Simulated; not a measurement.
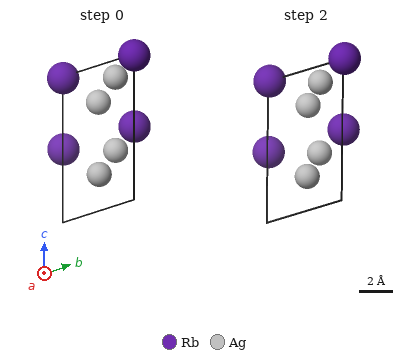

The structure of crystalline RbAg2 (a generated structure, set up in P1) (coarse preliminary run) before (left) and after (right) a relaxation, at one scale.

Style: spheres-only. Shown: the cell of the calculation, reduced to other axes, along the a axis. Lengths and directions refer to the drawn axes.

All numbers below come from DFT PBE, scalar-relativistic, plane waves, PAW.

Input
```yaml
crystal:
  lattice:
    - [0.0011959462, 3.6806246738, 3.6713486039]
    - [3.7575920602, 3.7969762475, -0.1151556275]
    - [-3.6197329654, 7.5712490277, -3.8825442303]
  atoms:
    - { symbol: Rb, position: [-0.0087739401, -0.0064642078, 1.0098756926] }
    - { symbol: Rb, position: [0.4808171305, 0.5083047968, 0.4991887202] }
    - { symbol: Ag, position: [0.1384609498, 0.1209229978, 0.6206680869] }
    - { symbol: Ag, position: [0.6360147349, 0.6195916208, 0.1183459883] }
    - { symbol: Ag, position: [0.7431827977, 0.7610745899, 0.7492783598] }
    - { symbol: Ag, position: [0.2602983272, 0.2465702025, 0.2526431522] }
basis:
  ecutwfc: 420
kpoints:
  mp_grid: { grid: [6, 6, 6] }
hamiltonian:
  xc: pbe
scf:
  occupations: { method: gaussian, width: 0.2 }
  lower_state_search: "off"
output:
  forces: true
  stress: true
  eigenvalues: true
relax:
  adjacent_minimum: "off"
  f_tol: 0.025
  max_steps: 60
  cell: { stress_tol: 0.25 }
```

Launched with:
```bash
dft run input.yaml --threads 1 --pin off --max-ram 2048MiB --backend cpu --events-out ev --progress --plain --runs-dir out
```

Question: Describe what moved and what it gained.

Answer: The run was cut off at its time limit before the relaxation converged, so the last structure is only a point on the way. Ag3 moves most relative to the cell: 0.23 Å roughly along [1 −2 0]. Largest moves by element: Ag 0.23 Å, Rb 0.13 Å. The volume changes by +1.0 %, with a 5.199 → 5.139 Å (−1.1 %), b 5.335 → 5.503 Å (+3.1 %), c 9.103 → 8.832 Å (−3.0 %), α 74.5° → 74.8°, β 89.9° → 90.8°, γ 60.9° → 63.0°. Some distances before and after: Ag4–Ag6 3.383 → 3.917 Å, Ag3–Ag5 3.415 → 3.938 Å, Rb1–Ag4 3.114 → 3.350 Å, Rb2–Ag3 3.116 → 3.352 Å. Bond angles that change, for instance: Ag4–Rb1–Ag4 110.4° → 100.9°, Ag3–Rb1–Ag4 109.0° → 118.0°, Ag3–Rb2–Ag4 109.3° → 101.3°. The space group stays P1 (No. 1). The energy falls by 42.8 meV per atom in 2 geometry steps. Largest force component: 0.26 eV/Å at the start, 0.18 eV/Å at the end. The pressure goes from 0.17 to 0.20 GPa. The run took 6.8 min on 1 thread of Arm Neoverse V1 (shared host), peak memory 1 GiB.
